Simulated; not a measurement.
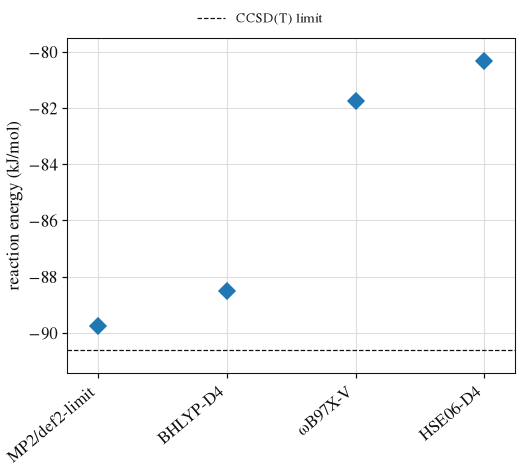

Electronic reaction energy of CH₂ClIO (OC(Cl)I) + H₂ ([H][H]) → CH₂ClI (ClCI) + H₂O (O) (SMILES in brackets) at several levels (functionals in def2-TZVPP unless a basis is named), isolated molecules at PBE0-D4 triple-zeta geometries, minima by their frequencies, no zero-point or thermal terms. The line is frozen-core CCSD(T) at the basis limit (MP2 extrapolated from triple and quadruple zeta, plus CCSD(T) less MP2 in a smaller set). Core potentials past Kr.

Q: Which level comes closest to the line (CCSD(T) limit), and which misses most?

A: Closest MP2/def2-limit (−89.7 kJ/mol), against −90.6 kJ/mol; farthest HSE06-D4 (−80.3 kJ/mol).

Q: Give the values.

A:
```tsv
level	kJ/mol	less CCSD(T) limit
MP2/def2-limit	−89.7	0.9
BHLYP-D4	−88.5	2.1
ωB97X-V	−81.8	8.9
HSE06-D4	−80.3	10.3
CCSD(T) limit	−90.6	0.0
```

Note: outer-core shells are correlated without core-valence functions, which makes the correlated values less sure; spin-orbit coupling is left out, and with I it can shift these values.
